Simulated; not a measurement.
CH3BCuF

Input file:

```
crystal:
  periodic: [false, false, false]
  atoms:
    - {symbol: C, position_ang: [-0.277061, -0.577467, 0.433104]}
    - {symbol: B, position_ang: [-0.438530, -0.824772, -1.057180]}
    - {symbol: Cu, position_ang: [0.033817, -2.460375, 0.714364]}
    - {symbol: F, position_ang: [-1.652337, -1.013987, -1.612284]}
    - {symbol: H, position_ang: [0.661354, -0.122028, 0.782230]}
    - {symbol: H, position_ang: [-1.152362, -0.292603, 1.035425]}
    - {symbol: H, position_ang: [0.500487, -0.862810, -1.833551]}
basis:
  gaussian:
    orbitals: def2-TZVPD
hamiltonian:
  xc: pbe0
output: {forces: true, orbitals: {seedname: orbitals}}
```

Command:

```sh
dft run input.yaml --threads 2 --pin off --max-ram 4350MiB --events-out events.jsonl --progress --plain --runs-dir runs
```

Geometry: PBE0-D3(BJ)/def2-SVP.

Theory: isolated molecule in a Gaussian basis; Kohn-Sham density functional theory, functional PBE0.

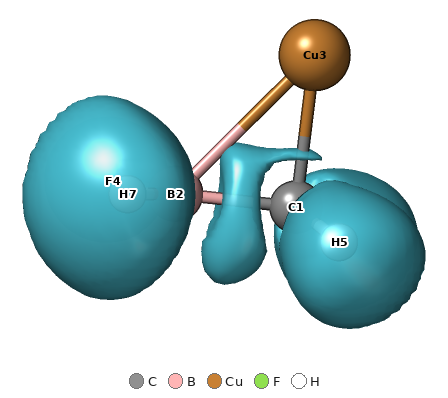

Figure 1. Isosurface of the ELF at 0.75 (cyan), seen from one side. Core shells and regions of very low density are left out.

> Describe the localisation domains.

The surface consists of one region between bonded B–C atoms (shared pairs), three regions around hydrogen nuclei and one region on F in which the atom's valence shell and bonds are merged. Profiles from the grid: B–F (1.35 Å): the ELF peaks at about 0.85 between the atoms: a shared but strongly polarised pair. C–B (1.52 Å): the ELF peaks at about 0.95 between the atoms (localised, covalent bonding).

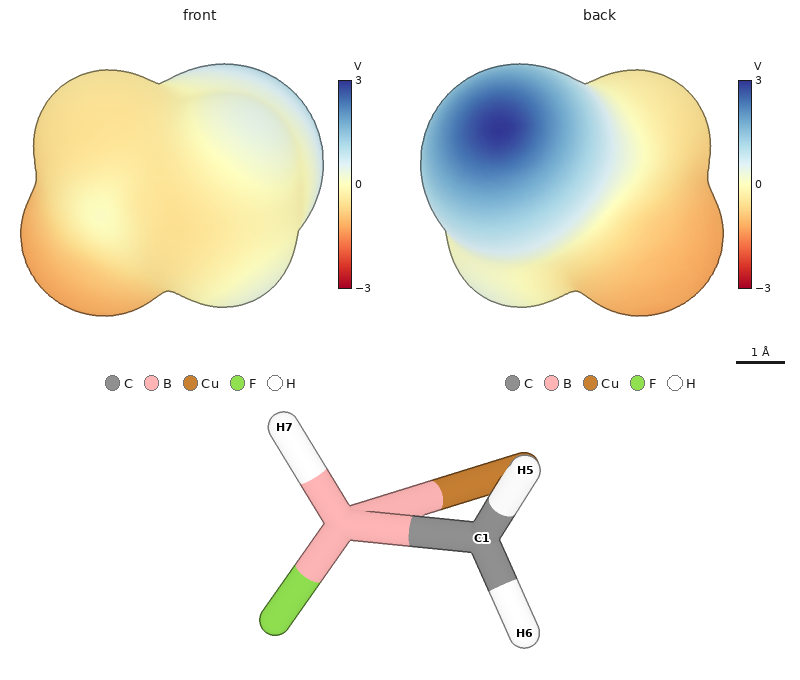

Figure 2. The electrostatic potential painted on the density surface at 0.001 e/bohr³, seen from the front and from behind; the colour scale runs from red (negative) to blue (positive). The bare structure is drawn below in the same view.

> Which sites attract a positive test charge, and which a negative one?

A positive charge is drawn to the negative regions and a negative charge to the positive ones. The most negative region (about −1.2 V) lies over F4, the most positive (about +2.9 V) over Cu3.

> What dipole moment does the calculation give?

Its dipole moment is 4.03 D.

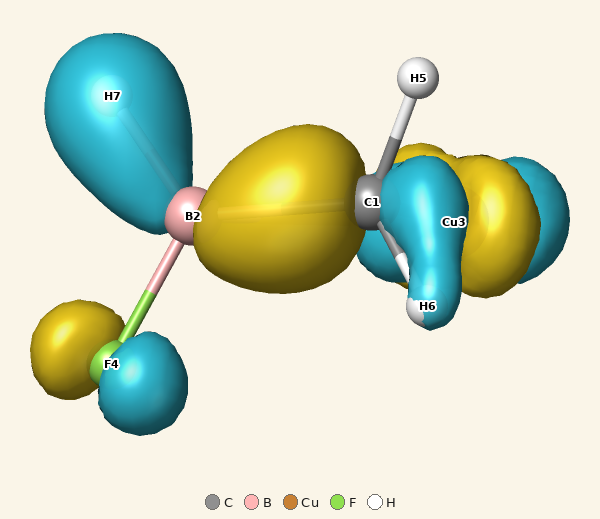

Figure 3. The HOMO−1 at ±0.2 Å⁻³ᐟ² (yellow and cyan are the two phases), seen at a tilt.

> Where does this orbital lie, and at what energy?

By Hirshfeld shares it lies mainly on Cu3 (about 55 %), C1 (about 15 %), B2 (about 10 %), H7 (about 10 %) and F4 (about 10 %). Its energy is −7.96 eV.

The run behind this (7 atoms in its input) needed 5.4 s (wall time) on 2 threads of Intel Xeon Platinum 8488C (Sapphire Rapids). The host was shared, so the time is rough. The program was a development build.
